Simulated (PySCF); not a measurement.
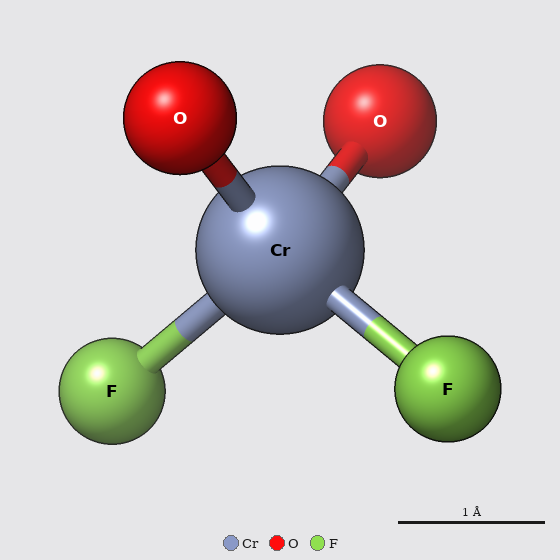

The species is neutral and a spin singlet. The computed structure is the end point of a PBE0/def2-SVP optimisation.

Count the atoms of each element.

Answer. CrO2F2, 5 atoms: 1 chromium, 2 oxygen and 2 fluorine.

How many bonds of each kind are drawn?

Answer. 2 Cr–O, 2 Cr–F. Sticks follow a distance rule.

Which point group does it belong to?

Answer. C2v.

How many sets of symmetry-equivalent atoms are there?

Answer. 3: 1 Cr, 2 O, 2 F.

More results for the same structure follow; atom numbers are the same in all pictures, views and colours differ.

### Geometry

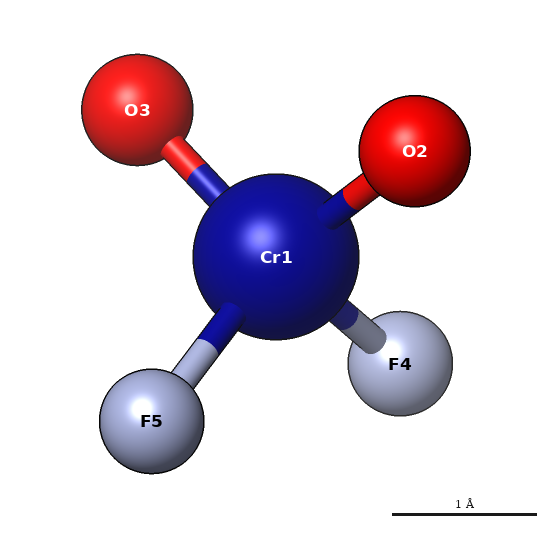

Atoms carry their numbers in the input.

List the bonds and their lengths.

| bond | length (Å) |
| --- | --- |
| Cr1–O2 | 1.525 |
| Cr1–O3 | 1.525 |
| Cr1–F4 | 1.685 |
| Cr1–F5 | 1.685 |

### Electronic properties

Properties computed with RKS-based PBE0, Cr def2-SVP, O def2-SVP, F def2-SVP; non-relativistic; density fitting (PySCF 2.14.0).

Estimate the LUMO energy (Kohn–Sham orbital).

Answer. −5.05 eV.

Give the mean static polarisability at this level.

Answer. 29.5 bohr³.

Estimate the dipole moment.

Answer. 0.02 D.

What is the harmonic zero-point energy?

Answer. 33.8 kJ/mol.

### Thermal motion

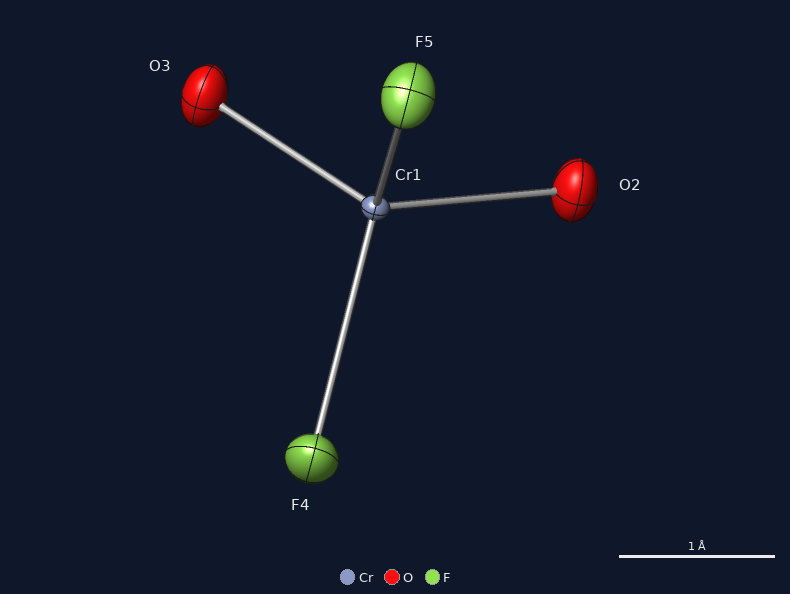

Displacement ellipsoids at the 50 % level, enlarged 3 times, from the internal vibrations of the free molecule (harmonic, no overall translation or rotation; no half-axis is drawn under 0.075 Å). Vibrations computed with RKS-based PBE0, Cr def2-SVP, O def2-SVP, F def2-SVP; non-relativistic; density fitting (PySCF 2.14.0). Temperature: 200 K.

Which atom has the largest mean-square displacement?

Answer. F4, F5, with U_eq = 0.0017 Å².

List U_eq and the three principal root-mean-square amplitudes for each kind of atom.

```csv
atom,U_eq (Å²),rms amplitudes (Å)
Cr1,0.00039,"0.019, 0.020, 0.020"
"O2, O3",0.0016,"0.032, 0.040, 0.047"
"F4, F5",0.0017,"0.034, 0.038, 0.048"
```

### Vibrations

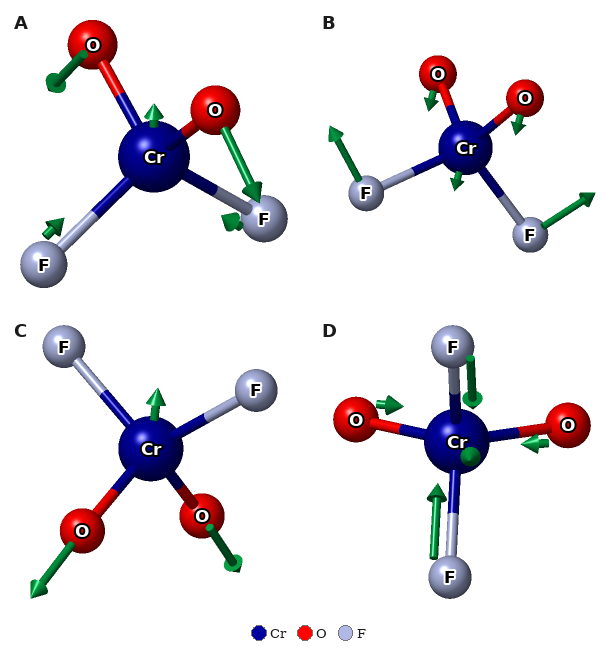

4 normal modes of one molecule or complex, as arrows. Harmonic vibrations computed with RKS-based PBE0, Cr def2-SVP, O def2-SVP, F def2-SVP; non-relativistic; density fitting (PySCF 2.14.0) at a stationary point of the same level.

Match the panels to the wavenumbers 238 cm⁻¹, 451 cm⁻¹, 783 cm⁻¹, 1183 cm⁻¹.

Answer. A: 451 cm⁻¹, O–Cr–O bending
B: 238 cm⁻¹, F–Cr–F bending
C: 1183 cm⁻¹, in-phase stretching of 2 Cr–O bonds
D: 783 cm⁻¹, in-phase stretching of 2 Cr–F bonds

### Charges

The questions are on atomic polar tensor charges. Method: RKS-based PBE0, Cr def2-SVP, O def2-SVP, F def2-SVP; non-relativistic; density fitting (PySCF 2.14.0).

Give the atomic polar tensor charges atom by atom.

```json
{"atom": "Cr1", "value (e)": "2.05"}
{"atom": "O2", "value (e)": "−0.50"}
{"atom": "O3", "value (e)": "−0.50"}
{"atom": "F4", "value (e)": "−0.53"}
{"atom": "F5", "value (e)": "−0.53"}
```

The search tried a few shapes and spins; others may lie lower.

Cost: the PySCF run behind this (5 atoms in its input) took 19 s of wall time on 4 threads (processor not recorded).
